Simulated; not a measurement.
A series of calculations on CH8Ge

**1. Relaxation**

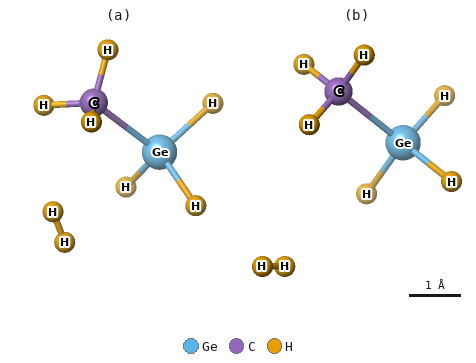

The structure of CH8Ge before (left) and after (right) a relaxation, at one scale.

A ball-and-stick model, seen at a tilt.

The run was meant to prepare an end point of a later path (reaction) calculation, from a guessed geometry; whether the relaxed structure still is that end point isn't judged here.

Theory: RKS PBE0-D4/def2-mTZVP. Set-up: no spin polarisation; force threshold 0.03 eV/Å; at most 50 steps.

**Describe what moved and what it gained.**

Over 19 accepted moves (21 points after the start) the energy falls by 21.3 kJ/mol. The largest force component goes from 1.2 to 0.0026 eV/Å. The line search rejected the trial steps at points 6, 17 of the run, counted from 0. The forces were under the threshold at step 10 (counted from 0), but the run went on from there. The atom that moves furthest after the best rigid fit is an H atom (1.29 Å). Largest moves by element: H 1.29 Å, C 0.27 Å, Ge 0.22 Å. Among the contacts that change: H–H 0.708 → 0.745 Å, C–Ge 1.961 → 1.954 Å. Among other motions, groups turn about C–Ge by about 55°.

**2. Relaxation**

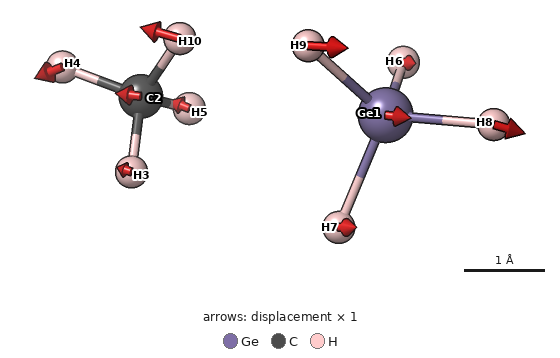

This is a relaxation of CH$_{8}$Ge. The starting structure is drawn; red arrows show the displacements, at their true length. The two geometries are superimposed by the best rigid fit.

A ball-and-stick model, seen at a tilt.

The run was meant to prepare an end point of a later path (reaction) calculation, from a guessed geometry; whether the relaxed structure still is that end point isn't judged here.

Computed with RKS PBE0-D4/def2-mTZVP. (no spin polarisation; force threshold 0.03 eV/Å; at most 50 steps)

Which element moves most?

Hydrogen: up to 0.59 Å, against 0.36 Å for germanium.

What happened in the run?

The atom that moves furthest after the best rigid fit is H9 (0.59 Å). By element the largest moves are H 0.59 Å, Ge 0.36 Å, C 0.36 Å. Among the contacts that change: C2–H10 1.098 → 1.090 Å. After 5 geometry steps the energy has fallen by 4.78 kcal/mol. The largest force component goes from 0.5 to 0.02 eV/Å. Cost: 18 s on 1 thread of Arm Neoverse V1 (shared host), peak memory 0.15 GiB.

**3. Path**

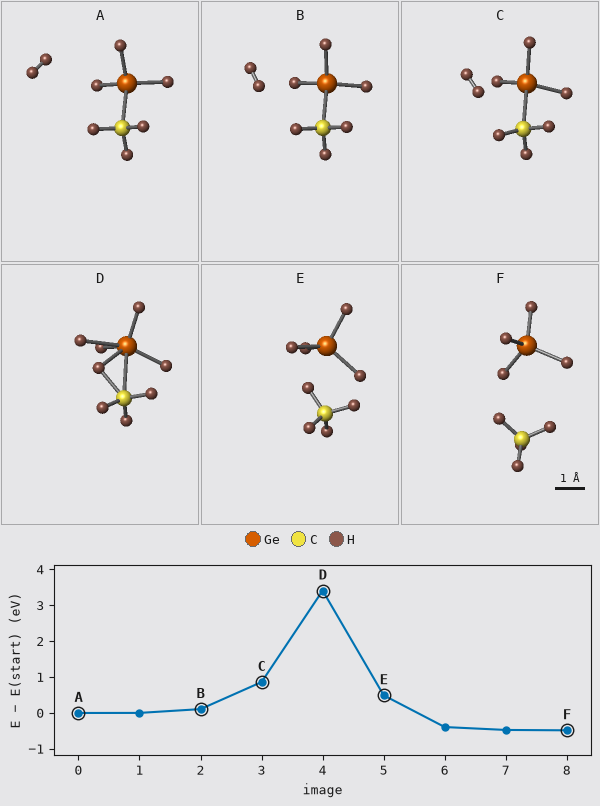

A search for the minimum-energy path of CH8Ge, made up at the start of CH6Ge and H2 by the nudged elastic band. Images are numbered from 0 (start) to 8 (end). Frames A to F are images 0, 2, 3, 4, 5, 8. A ball-and-stick model, seen from a free direction.

These are results of an electronic-structure code, RKS PBE0-D4/def2-mTZVP, not measurements. Set-up: 7 movable images; climbing image; force threshold 0.03 eV/Å; iteration limit 60; starting path through a guess of the saddle point.

Question: Describe the mechanism and the energy profile.

Answer: Breaking: C–Ge (1.95 → 3.89 Å), H–H (0.74 → 2.99 Å). Forming: C–H (3.84 → 1.09 Å), Ge–H (3.56 → 1.54 Å). The energy climbs by 3.41 eV to image 4 and then falls by 3.89 eV, so the end point sits at −0.48 eV. The band converged in 28 iterations, with a climbing image at the top. At the top, the vibrational analysis gives one imaginary mode (1915i cm⁻¹), as a transition state must have.

Limits of the set-up: the start holds two separate molecules, 2.9 Å apart at their closest, whose relative position is a soft coordinate.
